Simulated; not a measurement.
## WH₈SO₅: nudged elastic band (part 1 of 2)

System: WH₈SO₅.
Method: RHF/def2-SVP.

The run did not end well. One setting was made poor on purpose. It belongs to a series of runs on one base structure; here: band between the two ends.

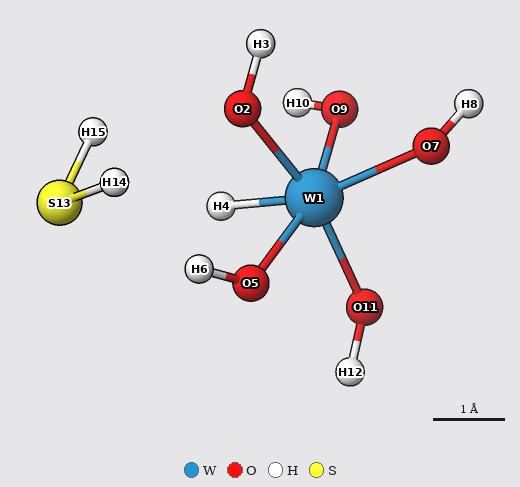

**Figure 1.** The input geometry (ball-and-stick view, seen at a tilt; atoms are numbered from 1 in the order of the input). Sticks mark near contacts.

**Input**
```yaml
crystal:
  periodic: [false, false, false]
  atoms:
    - { symbol: W, position_ang: [-0.374463, -0.169589, -0.17418] }
    - { symbol: O, position_ang: [0.20849, 0.190182, 1.616706] }
    - { symbol: H, position_ang: [-0.242423, -0.238275, 2.341367] }
    - { symbol: H, position_ang: [1.047105, -1.065055, -0.412113] }
    - { symbol: O, position_ang: [0.632517, 1.392945, -0.500118] }
    - { symbol: H, position_ang: [1.232273, 1.815874, 0.105274] }
    - { symbol: O, position_ang: [-2.20118, -0.009257, 0.281869] }
    - { symbol: H, position_ang: [-2.791918, -0.730787, 0.447727] }
    - { symbol: O, position_ang: [-0.839394, -2.01886, 0.190484] }
    - { symbol: H, position_ang: [-0.201854, -2.708227, 0.10508] }
    - { symbol: O, position_ang: [-0.635932, -0.141426, -2.017294] }
    - { symbol: H, position_ang: [-0.247397, 0.389157, -2.699256] }
    - { symbol: S, position_ang: [2.772478, 2.680479, 2.035076] }
    - { symbol: H, position_ang: [1.839094, 3.486595, 2.54547] }
    - { symbol: H, position_ang: [2.176007, 1.562543, 2.458912] }
basis:
  gaussian: { orbitals: def2-SVP }
hamiltonian:
  xc: hf
neb:
  order_check: false
  images: 3
  f_tol: 0.05
  max_iterations: 60
  climbing: false
  final_atoms:
    - { symbol: W, position_ang: [-0.08734975, 0.08748621, -0.33494778] }
    - { symbol: O, position_ang: [0.36160673, 0.63670188, 3.80877542] }
    - { symbol: H, position_ang: [-0.27585559, 0.56984646, 3.10214214] }
    - { symbol: H, position_ang: [1.11852252, -0.71470725, 0.48449313] }
    - { symbol: O, position_ang: [-0.76284942, 1.75452734, -0.90275026] }
    - { symbol: H, position_ang: [-0.50193896, 2.65944887, -0.80416167] }
    - { symbol: O, position_ang: [-1.1720057, -0.01761803, 1.18292764] }
    - { symbol: H, position_ang: [-1.71494472, -0.7402464, 1.47306933] }
    - { symbol: O, position_ang: [-0.92946293, -1.60802428, -0.68012548] }
    - { symbol: H, position_ang: [-0.64963539, -2.10903552, -1.43449925] }
    - { symbol: O, position_ang: [0.68800945, -0.33903985, -2.00818804] }
    - { symbol: H, position_ang: [1.21750574, 0.26973662, -2.5088747] }
    - { symbol: S, position_ang: [1.64213614, 1.66555619, 0.39043707] }
    - { symbol: H, position_ang: [2.57594615, 0.91108434, 0.96722437] }
    - { symbol: H, position_ang: [0.86371873, 1.41058243, 3.5894821] }
  initial_path:
    images:
      - { positions_ang: [[-0.374463, -0.169589, -0.17418], [0.20849, 0.190182, 1.616706], [-0.242423, -0.238275, 2.341367], [1.047105, -1.065055, -0.412113], [0.632517, 1.392945, -0.500118], [1.232273, 1.815874, 0.105274], [-2.20118, -0.009257, 0.281869], [-2.791918, -0.730787, 0.447727], [-0.839394, -2.01886, 0.190484], [-0.201854, -2.708227, 0.10508], [-0.635932, -0.141426, -2.017294], [-0.247397, 0.389157, -2.699256], [2.772478, 2.680479, 2.035076], [1.839094, 3.486595, 2.54547], [2.176007, 1.562543, 2.458912]] }
      - { positions_ang: [[-0.19357332, -0.08564388, -0.08399458], [0.10248317, 0.11573436, 1.95623752], [-0.58200997, -0.21879167, 2.49124406], [1.37659678, -0.56574229, -0.20579161], [0.3463552, 1.66476493, -0.26530442], [0.33422126, 2.04990231, -0.31968615], [-2.07623939, 0.03102729, 0.14722249], [-2.54052294, -0.37763152, 0.70366338], [-0.46247734, -1.97942119, 0.11667826], [0.0423694, -2.49149922, 0.5126049], [-0.32818781, -0.0897702, -1.97537292], [0.14400056, 0.55827527, -2.49323283], [2.30969993, 2.24403075, 1.42885845], [2.33867071, 2.32120787, 2.05570835], [1.56201674, 1.25985617, 2.25616911]] }
      - { positions_ang: [[-0.01268363, -0.00169875, 0.00619084], [-0.00352365, 0.04128672, 2.29576904], [-0.92159695, -0.19930833, 2.64112113], [1.70608857, -0.06642957, 0.00052978], [0.06019341, 1.93658487, -0.03049085], [-0.56383047, 2.28393062, -0.74464631], [-1.95129879, 0.07131159, 0.01257598], [-2.28912788, -0.02447604, 0.95959975], [-0.08556067, -1.93998237, 0.04287252], [0.2865928, -2.27477144, 0.9201298], [-0.02044361, -0.03811439, -1.93345183], [0.53539812, 0.72739353, -2.28720966], [1.84692186, 1.8075825, 0.82264089], [2.83824743, 1.15582073, 1.5659467], [0.94802648, 0.95716935, 2.05342623]] }
      - { positions_ang: [[-0.05001669, 0.04289373, -0.16437847], [0.17904154, 0.3389943, 3.05227223], [-0.59872627, 0.18526907, 2.87163163], [1.41230554, -0.39056841, 0.24251145], [-0.35132801, 1.8455561, -0.46662055], [-0.53288472, 2.47168975, -0.77440399], [-1.56165224, 0.02684678, 0.59775181], [-2.0020363, -0.38236122, 1.21633454], [-0.5075118, -1.77400333, -0.31862648], [-0.1815213, -2.19190348, -0.25718472], [0.33378292, -0.18857712, -1.97081994], [0.87645193, 0.49856508, -2.39804218], [1.744529, 1.73656934, 0.60653898], [2.70709679, 1.03345253, 1.26658553], [0.90587261, 1.18387589, 2.82145416]] }
      - { positions_ang: [[-0.08734975, 0.08748621, -0.33494778], [0.36160673, 0.63670188, 3.80877542], [-0.27585559, 0.56984646, 3.10214214], [1.11852252, -0.71470725, 0.48449313], [-0.76284942, 1.75452734, -0.90275026], [-0.50193896, 2.65944887, -0.80416167], [-1.1720057, -0.01761803, 1.18292764], [-1.71494472, -0.7402464, 1.47306933], [-0.92946293, -1.60802428, -0.68012548], [-0.64963539, -2.10903552, -1.43449925], [0.68800945, -0.33903985, -2.00818804], [1.21750574, 0.26973662, -2.5088747], [1.64213614, 1.66555619, 0.39043707], [2.57594615, 0.91108434, 0.96722437], [0.86371873, 1.41058243, 3.5894821]] }
```

Machine: 4 threads of Intel Xeon @ 2.50GHz (Skylake/Cascade Lake), 12 GiB of memory available, shared host.

Launched with:
```bash
dft run input.yaml --threads 4 --pin off --max-ram 5120MiB --backend cpu --events-out ev --progress --plain --runs-dir out
```

**The program's output**
```
Engine: dft, x86_64-unknown-linux-gnu
Functional definition: HF
  exchange = exact_x
  correlation = 0
1673 factors; integrals over basis functions are off by at most 2.7e-4 eV
mean field evaluation 1: about -22914.8720 eV, gradient 7.8e1 eV
mean field evaluation 2: about -22915.1296 eV, gradient 7.9e1 eV
mean field evaluation 4: about -22926.4579 eV, gradient 8.1e0 eV
mean field evaluation 8: about -22926.6733 eV, gradient 6.7e-1 eV
mean field -22926.67600379 eV, -842.5398028802 hartree, gradient 5.4e-5 eV, S^2 0.000000; 0 other end points of the search recorded, 0 dependent functions left out
the calculation of the forces begins
reference -22926.67600379 eV, -842.5398028802 hartree; 39, 39 occupied and 121, 121 virtual orbitals, 1673 factors
1669 factors; integrals over basis functions are off by at most 1.1e-3 eV
mean field evaluation 16: about -22915.1581 eV, gradient 7.7e1 eV
mean field -22926.45278853 eV, -842.5315998708 hartree, gradient 7.7e-5 eV, S^2 0.000000; 0 other end points of the search recorded, 0 dependent functions left out
[... from here on the field's lines of each further geometry are left out, up to the last ...]
WARN: NEB end point (image 0): max|allowed force component| = 3.427e-1 eV/Å (the criterion of neb.relax_end_points is 1.000e-2). That is over neb.f_tol: it is no minimum, so the barrier can be far off. Relax it first
WARN: NEB end point (image 4): max|allowed force component| = 3.877e-1 eV/Å (the criterion of neb.relax_end_points is 1.000e-2). That is over neb.f_tol: it is no minimum, so the barrier can be far off. Relax it first
NEB iter   1: max|band force component| = 3.947e2 eV/Å  barrier→ = 87.4739 eV  barrier← = 87.2507 eV  Δτ_max = 0.2000 Å  (320 SCF iters)
NEB iter   2: max|band force component| = 6.752e1 eV/Å  barrier→ = 17.6203 eV  barrier← = 17.3971 eV  Δτ_max = 0.2000 Å  (144 SCF iters)
NEB iter   3: max|band force component| = 3.557e1 eV/Å  barrier→ = 9.5041 eV  barrier← = 9.2809 eV  Δτ_max = 0.2000 Å  (143 SCF iters)
NEB iter   4: max|band force component| = 2.070e1 eV/Å  barrier→ = 4.1416 eV  barrier← = 3.9183 eV  Δτ_max = 0.2000 Å  (150 SCF iters)
NEB iter   5: max|band force component| = 1.122e1 eV/Å  barrier→ = 2.2067 eV  barrier← = 1.9835 eV  Δτ_max = 0.2000 Å  (136 SCF iters)
NEB iter   6: max|band force component| = 5.593e0 eV/Å  barrier→ = 1.9942 eV  barrier← = 1.7710 eV  Δτ_max = 0.1711 Å  (139 SCF iters)
NEB iter   7: max|band force component| = 3.019e0 eV/Å  barrier→ = 1.9148 eV  barrier← = 1.6915 eV  Δτ_max = 0.1964 Å  (130 SCF iters)
NEB iter   8: max|band force component| = 2.267e0 eV/Å  barrier→ = 1.7748 eV  barrier← = 1.5516 eV  Δτ_max = 0.1942 Å  (129 SCF iters)
NEB iter   9: max|band force component| = 1.994e0 eV/Å  barrier→ = 1.5711 eV  barrier← = 1.3479 eV  Δτ_max = 0.2000 Å  (130 SCF iters)
NEB iter  10: max|band force component| = 2.269e0 eV/Å  barrier→ = 1.3811 eV  barrier← = 1.1579 eV  Δτ_max = 0.0998 Å  (133 SCF iters)
NEB iter  11: max|band force component| = 2.010e0 eV/Å  barrier→ = 1.1010 eV  barrier← = 0.8777 eV  Δτ_max = 0.1004 Å  (131 SCF iters)
NEB iter  12: max|band force component| = 9.060e-1 eV/Å  barrier→ = 0.7929 eV  barrier← = 0.5697 eV  Δτ_max = 0.1603 Å  (131 SCF iters)
NEB iter  13: max|band force component| = 1.052e0 eV/Å  barrier→ = 0.6306 eV  barrier← = 0.4074 eV  Δτ_max = 0.0819 Å  (129 SCF iters)
NEB iter  14: max|band force component| = 5.713e-1 eV/Å  barrier→ = 0.5642 eV  barrier← = 0.3410 eV  Δτ_max = 0.0828 Å  (132 SCF iters)
NEB iter  15: max|band force component| = 3.351e-1 eV/Å  barrier→ = 0.5349 eV  barrier← = 0.3117 eV  Δτ_max = 0.0823 Å  (127 SCF iters)
NEB iter  16: max|band force component| = 4.677e-1 eV/Å  barrier→ = 0.5401 eV  barrier← = 0.3168 eV  Δτ_max = 0.0412 Å  (132 SCF iters)
NEB iter  17: max|band force component| = 2.994e-1 eV/Å  barrier→ = 0.5369 eV  barrier← = 0.3137 eV  Δτ_max = 0.0410 Å  (133 SCF iters)
NEB iter  18: max|band force component| = 1.747e-1 eV/Å  barrier→ = 0.5341 eV  barrier← = 0.3109 eV  Δτ_max = 0.0410 Å  (133 SCF iters)
NEB iter  19: max|band force component| = 1.224e-1 eV/Å  barrier→ = 0.5393 eV  barrier← = 0.3161 eV  Δτ_max = 0.0410 Å  (133 SCF iters)
NEB iter  20: max|band force component| = 1.299e-1 eV/Å  barrier→ = 0.5398 eV  barrier← = 0.3166 eV  Δτ_max = 0.0412 Å  (133 SCF iters)
NEB iter  21: max|band force component| = 5.111e-1 eV/Å  barrier→ = 0.5530 eV  barrier← = 0.3298 eV  Δτ_max = 0.0206 Å  (132 SCF iters)
NEB iter  22: max|band force component| = 1.373e-1 eV/Å  barrier→ = 0.5393 eV  barrier← = 0.3161 eV  Δτ_max = 0.0411 Å  (134 SCF iters)
NEB iter  23: max|band force component| = 1.418e-1 eV/Å  barrier→ = 0.5422 eV  barrier← = 0.3190 eV  Δτ_max = 0.0205 Å  (134 SCF iters)
NEB iter  24: max|band force component| = 1.320e-1 eV/Å  barrier→ = 0.5423 eV  barrier← = 0.3191 eV  Δτ_max = 0.0411 Å  (133 SCF iters)
NEB iter  25: max|band force component| = 1.192e-1 eV/Å  barrier→ = 0.5459 eV  barrier← = 0.3227 eV  Δτ_max = 0.0410 Å  (133 SCF iters)
NEB iter  26: max|band force component| = 3.537e-1 eV/Å  barrier→ = 0.5545 eV  barrier← = 0.3313 eV  Δτ_max = 0.0205 Å  (133 SCF iters)
NEB iter  27: max|band force component| = 1.226e-1 eV/Å  barrier→ = 0.5452 eV  barrier← = 0.3220 eV  Δτ_max = 0.0411 Å  (135 SCF iters)
NEB iter  28: max|band force component| = 1.458e-1 eV/Å  barrier→ = 0.5493 eV  barrier← = 0.3260 eV  Δτ_max = 0.0205 Å  (133 SCF iters)
NEB iter  29: max|band force component| = 2.704e-1 eV/Å  barrier→ = 0.5485 eV  barrier← = 0.3253 eV  Δτ_max = 0.0102 Å  (132 SCF iters)
NEB iter  30: max|band force component| = 1.452e-1 eV/Å  barrier→ = 0.5459 eV  barrier← = 0.3227 eV  Δτ_max = 0.0205 Å  (133 SCF iters)
NEB iter  31: max|band force component| = 1.336e-1 eV/Å  barrier→ = 0.5445 eV  barrier← = 0.3212 eV  Δτ_max = 0.0411 Å  (134 SCF iters)
NEB iter  32: max|band force component| = 1.793e-1 eV/Å  barrier→ = 0.5492 eV  barrier← = 0.3259 eV  Δτ_max = 0.0205 Å  (133 SCF iters)
NEB iter  33: max|band force component| = 1.250e-1 eV/Å  barrier→ = 0.5440 eV  barrier← = 0.3208 eV  Δτ_max = 0.0410 Å  (135 SCF iters)
NEB iter  34: max|band force component| = 1.202e-1 eV/Å  barrier→ = 0.5438 eV  barrier← = 0.3206 eV  Δτ_max = 0.0410 Å  (133 SCF iters)
NEB iter  35: max|band force component| = 1.180e-1 eV/Å  barrier→ = 0.5434 eV  barrier← = 0.3202 eV  Δτ_max = 0.0409 Å  (134 SCF iters)
NEB iter  36: max|band force component| = 1.517e-1 eV/Å  barrier→ = 0.5438 eV  barrier← = 0.3206 eV  Δτ_max = 0.0205 Å  (132 SCF iters)
NEB iter  37: max|band force component| = 1.220e-1 eV/Å  barrier→ = 0.5421 eV  barrier← = 0.3189 eV  Δτ_max = 0.0205 Å  (133 SCF iters)
NEB iter  38: max|band force component| = 1.137e-1 eV/Å  barrier→ = 0.5428 eV  barrier← = 0.3196 eV  Δτ_max = 0.0205 Å  (133 SCF iters)
NEB iter  39: max|band force component| = 1.168e-1 eV/Å  barrier→ = 0.5399 eV  barrier← = 0.3167 eV  Δτ_max = 0.0409 Å  (134 SCF iters)
NEB iter  40: max|band force component| = 1.060e-1 eV/Å  barrier→ = 0.5383 eV  barrier← = 0.3151 eV  Δτ_max = 0.0821 Å  (134 SCF iters)
NEB iter  41: max|band force component| = 1.389e-1 eV/Å  barrier→ = 0.5398 eV  barrier← = 0.3166 eV  Δτ_max = 0.0412 Å  (131 SCF iters)
NEB iter  42: max|band force component| = 2.250e-1 eV/Å  barrier→ = 0.5365 eV  barrier← = 0.3133 eV  Δτ_max = 0.0205 Å  (133 SCF iters)
NEB iter  43: max|band force component| = 1.775e-1 eV/Å  barrier→ = 0.5303 eV  barrier← = 0.3071 eV  Δτ_max = 0.0205 Å  (134 SCF iters)
NEB iter  44: max|band force component| = 1.807e-1 eV/Å  barrier→ = 0.5284 eV  barrier← = 0.3051 eV  Δτ_max = 0.0103 Å  (134 SCF iters)
NEB iter  45: max|band force component| = 1.316e-1 eV/Å  barrier→ = 0.5249 eV  barrier← = 0.3017 eV  Δτ_max = 0.0102 Å  (133 SCF iters)
NEB iter  46: max|band force component| = 1.057e-1 eV/Å  barrier→ = 0.5219 eV  barrier← = 0.2987 eV  Δτ_max = 0.0103 Å  (133 SCF iters)
NEB iter  47: max|band force component| = 1.167e-1 eV/Å  barrier→ = 0.5197 eV  barrier← = 0.2965 eV  Δτ_max = 0.0205 Å  (131 SCF iters)
NEB iter  48: max|band force component| = 1.263e-1 eV/Å  barrier→ = 0.5153 eV  barrier← = 0.2921 eV  Δτ_max = 0.0411 Å  (134 SCF iters)
NEB iter  49: max|band force component| = 1.302e-1 eV/Å  barrier→ = 0.5084 eV  barrier← = 0.2852 eV  Δτ_max = 0.0410 Å  (131 SCF iters)
NEB iter  50: max|band force component| = 1.131e-1 eV/Å  barrier→ = 0.5005 eV  barrier← = 0.2772 eV  Δτ_max = 0.0411 Å  (130 SCF iters)
NEB iter  51: max|band force component| = 3.318e-1 eV/Å  barrier→ = 0.4944 eV  barrier← = 0.2712 eV  Δτ_max = 0.0205 Å  (131 SCF iters)
NEB iter  52: max|band force component| = 1.057e-1 eV/Å  barrier→ = 0.4876 eV  barrier← = 0.2644 eV  Δτ_max = 0.0410 Å  (134 SCF iters)
NEB iter  53: max|band force component| = 1.542e-1 eV/Å  barrier→ = 0.4831 eV  barrier← = 0.2599 eV  Δτ_max = 0.0205 Å  (132 SCF iters)
NEB iter  54: max|band force component| = 8.864e-2 eV/Å  barrier→ = 0.4779 eV  barrier← = 0.2547 eV  Δτ_max = 0.0205 Å  (132 SCF iters)
NEB iter  55: max|band force component| = 5.387e-2 eV/Å  barrier→ = 0.4743 eV  barrier← = 0.2511 eV  Δτ_max = 0.0410 Å  (134 SCF iters)
NEB iter  56: max|band force component| = 5.014e-2 eV/Å  barrier→ = 0.4698 eV  barrier← = 0.2466 eV  Δτ_max = 0.0412 Å  (134 SCF iters)
NEB iter  57: max|band force component| = 2.081e-1 eV/Å  barrier→ = 0.4695 eV  barrier← = 0.2462 eV  Δτ_max = 0.0205 Å  (134 SCF iters)
NEB iter  58: max|band force component| = 5.365e-2 eV/Å  barrier→ = 0.4664 eV  barrier← = 0.2432 eV  Δτ_max = 0.0410 Å  (135 SCF iters)
NEB iter  59: max|band force component| = 5.366e-2 eV/Å  barrier→ = 0.4642 eV  barrier← = 0.2410 eV  Δτ_max = 0.0205 Å  (133 SCF iters)
the calculation of the forces begins
reference -22926.51460795 eV, -842.5338716925 hartree; 39, 39 occupied and 121, 121 virtual orbitals, 1673 factors
these checks for a lower state are left out or cut short: starts, cluster_reference, orbital_swaps, neighbouring_geometries, increment
1675 factors; integrals over basis functions are off by at most 6.9e-4 eV
mean field -22926.20861977 eV, -842.5226268343 hartree, gradient 1.7e-5 eV, S^2 0.000000; 0 other end points of the search recorded, 0 dependent functions left out
the calculation of the forces begins
reference -22926.20861977 eV, -842.5226268343 hartree; 39, 39 occupied and 121, 121 virtual orbitals, 1675 factors
NEB iter  60: max|band force component| = 2.751e-1 eV/Å  barrier→ = 0.4674 eV  barrier← = 0.2442 eV  Δτ_max = 0.0102 Å  (132 SCF iters)
```

Run time: the run behind this (15 atoms in its input) lasted 17 min of wall time on 4 threads of Intel Xeon Platinum 8259CL (Skylake/Cascade Lake). The machine was shared with other jobs. The program was a development build.
